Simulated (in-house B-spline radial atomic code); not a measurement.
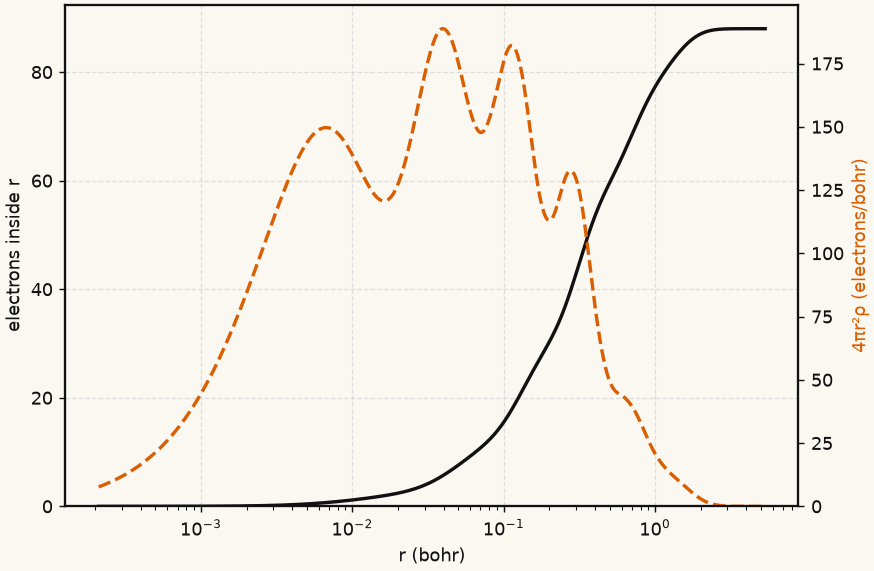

System: the Am⁷⁺ ion, configuration [Xe] 4f14 5d10 5f3 6s2 6p5 (high spin). Computed with an in-house B-spline radial code: scalar-relativistic (spin-free one-electron X2C) exchange-only LDA (Slater), spin-polarised, spherical fractional occupations, Fermi nucleus, basis-set limit. Radial functions and radii carry no picture-change correction.

The plot shows the number of electrons inside radius r (solid) and the radial density 4πr²ρ (dashed).

Question: What does the plot show?

Answer: The count levels off at 88 electrons. Half of them lie within 0.309 bohr, 90 % within 1.10 bohr and 99 % within 2.02 bohr. The radial density has minima at 0.016, 0.071 and 0.20 bohr, where the count stands at 2.0, 10.9 and 30.4; these part the shells that the density resolves.

The run behind this took 0.29 s (wall time) on one thread (processor not recorded).
